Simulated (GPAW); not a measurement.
# Au chain with an Al atom on top of one atom: one junction, four ways to compute it

The conductance of an Au chain with an Al atom on top of one atom at zero bias, for electrons of each energy, on one geometry (GPAW), by PBE and DZP basis; PBE and SZP basis; PBE and SZ basis; RPBE and DZP basis. SZ, SZP and DZP are atomic-orbital bases of growing size. The atoms stand where they were built, without relaxation. Spin–orbit coupling is left out. Both spins are treated alike.

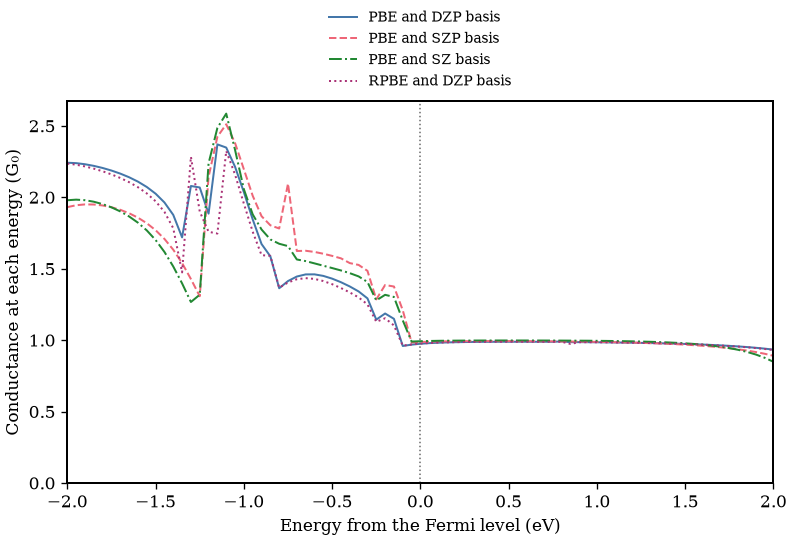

| run | conductance at the Fermi level (G₀ = 2e²/h) |
| --- | --- |
| PBE and DZP basis | 0.975 |
| PBE and SZP basis | 0.987 |
| PBE and SZ basis | 0.993 |
| RPBE and DZP basis | 0.976 |

At the Fermi level the conductances lie within 2 % of each other. The largest difference from the first one anywhere in the window is 0.81 G₀. Peaks and dips narrower than the step between energies can be missed or misdrawn.

Measured cost of this study's runs, whether or not they are used above (GPAW, transmission, AlAu11, 12 atoms, k-mesh 1×1×3, transverse mesh 1×1), all on 1 thread of Arm Neoverse V1, shared host:

| level | basis | wall time |
| --- | --- | --- |
| PBE, LCAO | dzp | 37 s |
| PBE, LCAO | szp(dzp) | 29 s |
| PBE, LCAO | sz(dzp) | 23 s |
| RPBE, LCAO | dzp | 37 s |
